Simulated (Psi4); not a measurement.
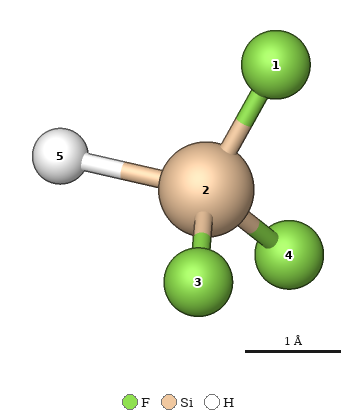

**Figure 1.** The structure as given in the input (ball-and-stick view, seen at a tilt; atoms are numbered from 1 in the order of the input). Bond lengths as drawn: F–Si 1.57 Å and H–Si 1.68 Å.

**Single-point calculation of SiHF3**

SiHF3, SMILES F[SiH](F)F, computed with HF/def2-SVP, RHF (Psi4 1.11).

The input (f3hsi.py)
```python
import psi4

psi4.set_memory(1600000000)
psi4.set_num_threads(1)
psi4.set_output_file('f3hsi.out', False)

mol = psi4.geometry("""
F     -0.665871    -0.091304     1.500794
Si    -0.178071    -0.007404     0.007694
F     -0.815871     1.272296    -0.647706
F     -0.714671    -1.272404    -0.757706
H      1.499400     0.062400    -0.065100
symmetry c1
""")

options = {'basis': 'def2-SVP'}
psi4.set_options(options)

energy_value = psi4.energy("scf")
print(f'total energy {energy_value:.8f} hartree = {energy_value * 27.211386:.5f} eV')
```

Machine: 1 thread of Intel Xeon @ 2.50GHz (Skylake/Cascade Lake), 160 GiB of memory available, shared host.

Launched with:
```bash
python f3hsi.py
```

The program's output
```
Psi4 1.11 release

   => Loading Basis Set <=

    Name: DEF2-SVP
    Role: ORBITAL
    Keyword: BASIS

         ---------------------------------------------------------
                                   SCF
                              RHF Reference
                        1 Threads,   1525 MiB Core
         ---------------------------------------------------------

  ==> Geometry <==

    Molecular point group: c1
    Full point group: C1

    Geometry (in Angstrom), charge = 0, multiplicity = 1:

       Center              X                  Y                   Z               Mass
    ------------   -----------------  -----------------  -----------------  -----------------
         F           -0.140177738886    -0.069427566365     1.477977628260    18.998403162730
         SI           0.347622261114     0.014472433635    -0.015122371740    27.976926534650
         F           -0.290177738886     1.294172433635    -0.670522371740    18.998403162730
         F           -0.188977738886    -1.250527566365    -0.780522371740    18.998403162730
         H            2.025093261114     0.084276433635    -0.087916371740     1.007825032230

  Running in c1 symmetry.

  Rotational constants: A =      0.23510  B =      0.23509  C =      0.13655 [cm^-1]
  Rotational constants: A =   7048.25173  B =   7047.85429  C =   4093.74178 [MHz]
  Nuclear repulsion =  187.361453447296299

  Charge       = 0
  Multiplicity = 1
  Electrons    = 42
  Nalpha       = 21
  Nbeta        = 21

  ==> Algorithm <==

  SCF Algorithm Type is DF.
  DIIS enabled.
  MOM disabled.
  Fractional occupation disabled.
  Guess Type is SAD.
  Energy threshold   = 1.00e-06
  Density threshold  = 1.00e-06
  Integral threshold = 1.00e-12

  ==> Primary Basis <==

  Basis Set: DEF2-SVP
    Blend: DEF2-SVP
    Number of shells: 29
    Number of basis functions: 65
    Number of Cartesian functions: 69
    Spherical Harmonics?: true
    Max angular momentum: 2

   => Loading Basis Set <=

    Name: (DEF2-SVP AUX)
    Role: JKFIT
    Keyword: DF_BASIS_SCF

  ==> Integral Setup <==

  DFHelper Memory: AOs need 0.014 GiB; user supplied 1.118 GiB.
  SCF_SUBTYPE=INCORE selected. In-core MEM_DF algorithm will be used.
  Using in-core AOs.

  ==> MemDFJK: Density-Fitted J/K Matrices <==

    J tasked:                   Yes
    K tasked:                   Yes
    wK tasked:                   No
    Memory [MiB]:              1144
    Algorithm:                 Core
    Schwarz Cutoff:           1E-12
    Mask sparsity (%):       0.7574
    Fitting Condition:        1E-10

   => Auxiliary Basis Set <=

  Basis Set: (DEF2-SVP AUX)
    Blend: DEF2-UNIVERSAL-JKFIT
    Number of shells: 119
    Number of basis functions: 377
    Number of Cartesian functions: 454
    Spherical Harmonics?: true
    Max angular momentum: 4

  Minimum eigenvalue in the overlap matrix is 3.8786873668E-02.
  Reciprocal condition number of the overlap matrix is 1.1184172966E-02.
    Using symmetric orthogonalization.

  ==> Pre-Iterations <==

  SCF Guess: Superposition of Atomic Densities via on-the-fly atomic UHF (no occupation information).

   -------------------------
    Irrep   Nso     Nmo
   -------------------------
     A         65      65
   -------------------------
    Total      65      65
   -------------------------

  ==> Iterations <==

                           Total Energy        Delta E     RMS |[F,P]|

   @DF-RHF iter SAD:  -586.70007192673154   -5.86700e+02   0.00000e+00
   @DF-RHF iter   1:  -587.59182086368378   -8.91749e-01   7.06308e-03 DIIS/ADIIS
   @DF-RHF iter   2:  -587.64566003016603   -5.38392e-02   4.27109e-03 DIIS/ADIIS
   @DF-RHF iter   3:  -587.66911719344853   -2.34572e-02   3.01494e-04 DIIS/ADIIS
   @DF-RHF iter   4:  -587.66933966128045   -2.22468e-04   5.28888e-05 DIIS
   @DF-RHF iter   5:  -587.66934855038903   -8.88911e-06   1.37960e-05 DIIS
   @DF-RHF iter   6:  -587.66934951319570   -9.62807e-07   2.36807e-06 DIIS
   @DF-RHF iter   7:  -587.66934954100759   -2.78119e-08   2.09803e-07 DIIS
  Energy and wave function converged.

  ==> Post-Iterations <==

    Orbital Energies [Eh]
    ---------------------

    Doubly Occupied:

       1A    -68.921410     2A    -26.319895     3A    -26.319843
       4A    -26.319818     5A     -6.273771     6A     -4.387445
       7A     -4.387443     8A     -4.384142     9A     -1.627160
      10A     -1.596598    11A     -1.596560    12A     -0.834961
      13A     -0.760392    14A     -0.760378    15A     -0.738820
      16A     -0.708155    17A     -0.708154    18A     -0.681236
      19A     -0.681217    20A     -0.665104    21A     -0.524586

    Virtual:

      22A      0.166288    23A      0.197623    24A      0.197630
      25A      0.238594    26A      0.368250    27A      0.578203
      28A      0.581360    29A      0.581373    30A      0.621619
      31A      0.706001    32A      0.706005    33A      0.965052
      34A      1.044705    35A      1.044759    36A      1.459030
      37A      1.459043    38A      1.482633    39A      1.482643
      40A      1.511794    41A      1.530501    42A      1.623399
      43A      1.623412    44A      1.677600    45A      1.704638
      46A      1.704660    47A      1.950422    48A      1.950437
      49A      2.125449    50A      2.189880    51A      3.357369
      52A      3.394214    53A      3.394225    54A      3.404615
      55A      3.404643    56A      3.405889    57A      3.410613
      58A      3.451732    59A      3.451738    60A      3.589160
      61A      3.689659    62A      3.689676    63A      3.831839
      64A      4.006021    65A      4.006075

    Final Occupation by Irrep:
              A
    DOCC [    21 ]
    NA   [    21 ]
    NB   [    21 ]

  @DF-RHF Final Energy:  -587.66934954100759

   => Energetics <=

    Nuclear Repulsion Energy =            187.3614534472962987
    One-Electron Energy =               -1191.6673976837521423
    Two-Electron Energy =                 416.6365946954482524
    Total Energy =                       -587.6693495410075911

Computation Completed

Properties will be evaluated at   0.000000,   0.000000,   0.000000 [a0]

Properties computed using the SCF density matrix

 Multipole Moments:

 ------------------------------------------------------------------------------------
     Multipole            Electronic (a.u.)      Nuclear  (a.u.)        Total (a.u.)
 ------------------------------------------------------------------------------------

 L = 1.  Multiply by 2.5417464519 to convert [e a0] to [Debye]
 Dipole X            :         -1.9689253            2.4902924            0.5213670
 Dipole Y            :         -0.0819178            0.1036443            0.0217265
 Dipole Z            :          0.0852833           -0.1081559           -0.0228725
 Magnitude           :                                                    0.5223206

 ------------------------------------------------------------------------------------

	total time  =          1 seconds =       0.02 minutes
```

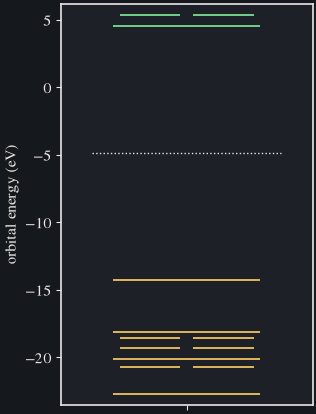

**Figure 2.** Orbital energies near the frontier; the dotted line parts filled from empty levels, and levels within 0.02 eV of each other stand side by side. Highest filled −14.27 eV, lowest empty 4.52 eV, 18.79 eV apart.

Summary

```tsv
quantity	value
outcome	converged
total energy	−587.669350 hartree
basis functions	65
HOMO	−14.27 eV
LUMO	4.52 eV
dipole moment	1.33 D
wall time	2.6 s
peak memory	0.2 GiB
```
